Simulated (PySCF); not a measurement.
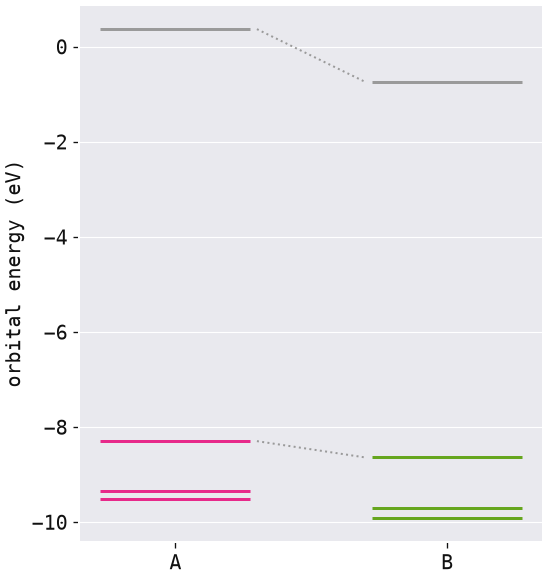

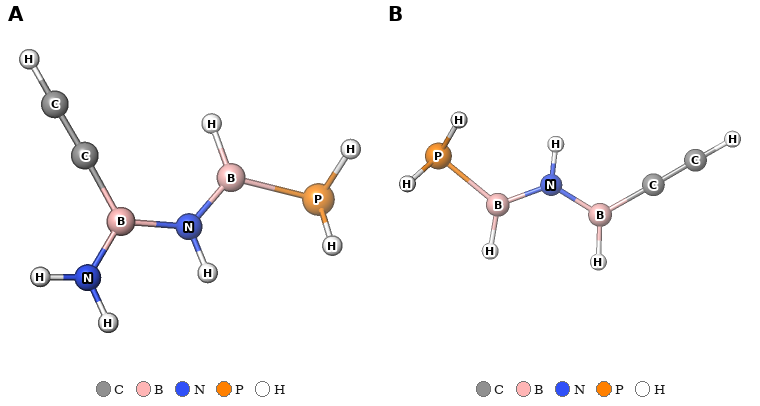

Related molecules: A is C₂H₇B₂N₂P, SMILES C#CB(N)NBP; B is C₂H₆B₂NP, SMILES C#CBNBP. Frontier orbital energies, CAM-B3LYP/def2-SVPD with PySCF, at a GFN2-xTB geometry (no frequency check); drawn are at most three filled levels and, in grey, the LUMO with any level within 0.03 eV of it; dotted lines join the HOMOs and the LUMOs.

**What does the change do to the frontier levels?**

From A to B the HOMO falls by 0.34 eV and the LUMO falls by 1.11 eV, so the separation goes from 8.67 to 7.90 eV.

Limits of at least one run: empty levels above zero depend strongly on the basis; one conformer of a flexible molecule; the tight-binding geometry is rougher than a DFT one and adds to the error.

Cost: of two timed runs behind this (TDDFT CAM-B3LYP/def2-SVPD; inputs of 12 to 14 atoms), the shorter took 23 s of wall time and the longer 31 s, on one thread of Arm Neoverse V2. The hosts were shared, so the times are rough.
